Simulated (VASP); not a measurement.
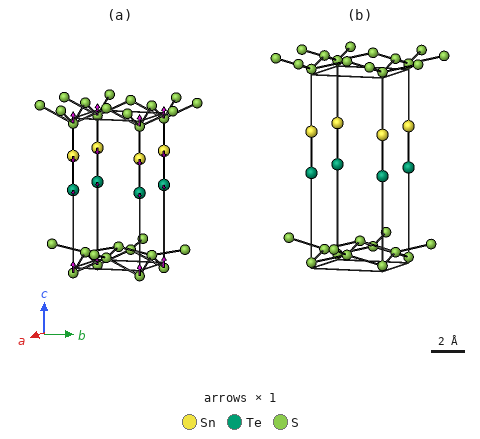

The structure of a crystal of SnTeS4 (a generated structure, set up in P4mm) before (left) and after (right) a relaxation, at one scale. The purple arrows give the displacements (the part carried along by the change of the cell is left out), at their true length.

Style: ball-and-stick. Shown: the cell of the calculation, slightly off an axis.

The run lets cell and atoms move.

The calculation used Kohn-Sham DFT of a periodic cell, PBE, VASP PAW PBE potentials, recommended in VASP.

Input
```
PREC = Normal ; ENCUT = 520
EDIFF = 1E-4 ; ISMEAR = 0
SIGMA = 0.15 ; LREAL = False
LASPH = True ; NELM = 60
ALGO = Fast ; ISIF = 3
LWAVE = False ; LCHARG = False
GGA = PE ; IBRION = 2
NSW = 24 ; EDIFFG = -0.08
```

Launched with:
```bash
cat potpaw_PBE.64/Sn_d/POTCAR potpaw_PBE.64/Te/POTCAR potpaw_PBE.64/S/POTCAR > POTCAR
mpirun -np 1 vasp_std > vasp.out
```

**What changed between the two?**

The relaxation stopped without meeting its thresholds, so the last structure isn't shown to be converged. An S atom moves most relative to the cell: 0.79 Å along +c. Largest moves by element: S 0.79 Å, Sn 0.51 Å, Te 0.33 Å. Cell: a = b 4.389 → 4.691 Å (+6.9 %), c 9.337 → 12.087 Å (+29.5 %). Volume +47.9 %. Near-neighbour distances that change, for instance: S–Sn 2.023 → 3.912 Å, Sn–Te 2.127 → 2.579 Å, S–S 2.237 → 2.424 Å, S–S 2.433 → 2.415 Å. Bonds break: S–Sn (2.02 → 3.91 Å). Bond angles that change, for instance: S–S–S 128.8° → 152.4°, S–S–S 79.2° → 86.7°, S–S–S 157.7° → 150.8°. The space group stays P4mm (No. 99). The energy falls by 947 meV per atom in 23 geometry steps. Largest force component: 14 eV/Å at the start, 0.46 eV/Å at the end. The pressure goes from 20.56 to −0.50 GPa. The volume changes by over a tenth within one run on a fixed set of plane waves, so the end point should be relaxed again from the new cell. It ran on 1 thread of Intel(R) Xeon(R) 6975P-C (Granite Rapids) (shared host).

Limits of the set-up: layers or molecules are held without a dispersion correction, so their spacing is unreliable.

Cost: the PBE cell relaxation behind this (6 atoms in its input) lasted 2.3 min of wall time on one MPI rank of Intel Xeon 6975P-C (Granite Rapids). The machine was shared, so the time is rough.
